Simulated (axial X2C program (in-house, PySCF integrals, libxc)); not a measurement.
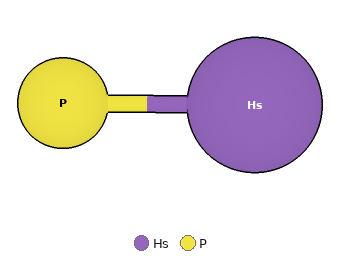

*The molecule at the reference distance of 2.080 Å.*

## Run report: HsP, relativistic diatomic calculation

- system: HsP, single determinant with M_S = 3/2 and |Λ| = 1.
- method: PBE0, spin-free X2C-1e, Hs dyall-cv3z, P dyall-v3z (cores contracted) (axial X2C program (in-house, PySCF integrals, libxc))

**Outcome**

- outcome: not converged in a step after the SCF shown
- largest ⟨S²⟩ along the curve: 3.82
- hardware: 1 thread of Arm Neoverse V1, 24 GiB of memory available, shared host
- wall time: 11 s
- peak memory: 0.88 GiB

**What went wrong**

The SCF whose log is shown converged, but a later step did not. The run therefore gave no full result.

**Input**
```
{"zs": [108, 15], "q": 0, "bas": ["dyall-cv3z", "dyall-v3z"], "levels": ["PBE0", "HF", "BHandHLYP"], "cc": true, "r0": 2.27, "thr": -2.0, "nmax": 90, "npts": 10, "nst": 2, "ntry": 6}
```

The line is the task of a batch: nuclear charges, charge, bases, the levels to run, a first guess of the distance and further settings. This report covers PBE0 without spin-orbit coupling. The log is that of the reference distance 2.08 Å.

Launched within a batch (the task file carries these settings):
```bash
python <driver script> task.json out
```

**The program's output**
```
spin-free X2C-1e  PBE0
basis functions 267  fitting functions 1233  grid points 5077
iter        total energy     max residual
   1     -42953.236546664     6.13e+01
   2     -42954.494671565     5.67e+01
   3     -42955.335191155     4.99e+01
   4     -42956.510584933     3.39e+01
   5     -42957.468487361     7.89e+00
   6     -42957.530652155     5.70e+00
   7     -42957.629725007     2.10e+00
   8     -42957.679737167     4.51e+00
   9     -42957.709292959     1.10e+00
  10     -42957.714704340     1.39e+00
  11     -42957.717108562     5.12e-01
  12     -42957.717757992     1.40e-01
  13     -42957.717972835     8.20e-02
  14     -42957.718021993     5.39e-02
  15     -42957.718035091     3.09e-02
  16     -42957.718039479     1.42e-02
  17     -42957.718041980     9.85e-03
  18     -42957.718042900     7.15e-03
  19     -42957.718043300     2.35e-03
  20     -42957.718043428     2.42e-03
  21     -42957.718043482     2.04e-03
  22     -42957.718043499     7.00e-04
  23     -42957.718043505     4.95e-04
  24     -42957.718043508     3.97e-04
  25     -42957.718043509     1.44e-04
  26     -42957.718043509     5.80e-05
  27     -42957.718043509     2.76e-05
  28     -42957.718043509     7.88e-06
converged
one-electron -58731.00432252  Coulomb 16049.82293656  exact exchange -168.81077435  xc functional -519.87351862  nuclear repulsion 412.14763543
```

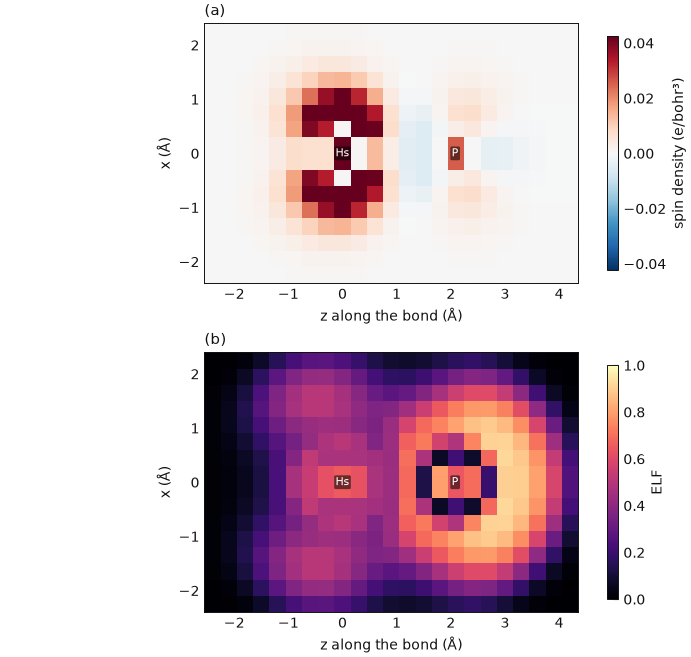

*(a) spin density; (b) electron localisation function, in a plane that holds the axis, at 2.08 Å, on points 0.3 Å apart (one half computed, the other mirrored); the structure near the nuclei is finer than these points.*

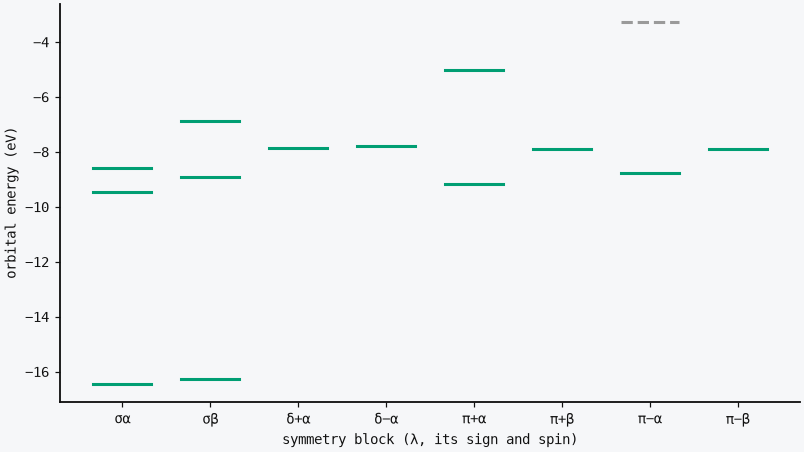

*Orbital energies near the frontier at 2.08 Å, filled (solid) and empty (dashed); a label such as π−α means λ = −1 and α spin.*

The highest filled orbital (π+α; 44 % P p, 25 % Hs d) lies at −5.02 eV, the lowest empty one (π−α; 42 % P p, 26 % Hs p) at −3.26 eV.
